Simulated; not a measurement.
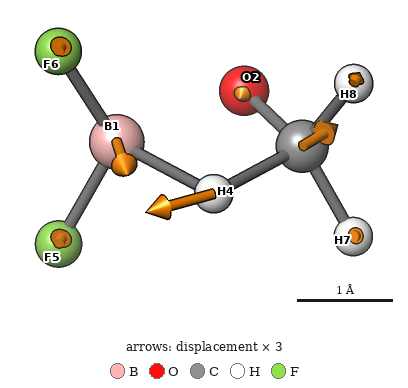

This is a saddle-point search of CH3BF2O (coarse preliminary run). The starting structure is drawn; orange arrows show the displacements, magnified 3 times. The two geometries are superimposed by the best rigid fit.

A ball-and-stick model, seen from a free direction.

The reaction that was planned forms B1–H4 and breaks B1–O2, C3–H4 (atoms numbered from 1 in input order).

Computed with RKS PBE0-D4/def2-SVP.

**What happened in the run?**

The search converged after 11 steps with a largest force component of 0.00089 eV/Å and a curvature of −8.86 eV/Å² along the mode that it followed. The atom that moves furthest after the best rigid fit is an H atom (0.28 Å). Largest moves by element: H 0.28 Å, B 0.25 Å, C 0.20 Å, F 0.10 Å, O 0.06 Å. Some distances before and after: C–H 1.391 → 1.858 Å, B–H 1.520 → 1.255 Å, B–C 1.954 → 2.065 Å, C–O 1.345 → 1.237 Å. Bond angles that change, for instance: O–C–H 117.4° → 121.8°, F–B–F 123.2° → 120.1°, H–C–H 112.4° → 115.4°. The run took roughly 90 core-seconds on a shared host.
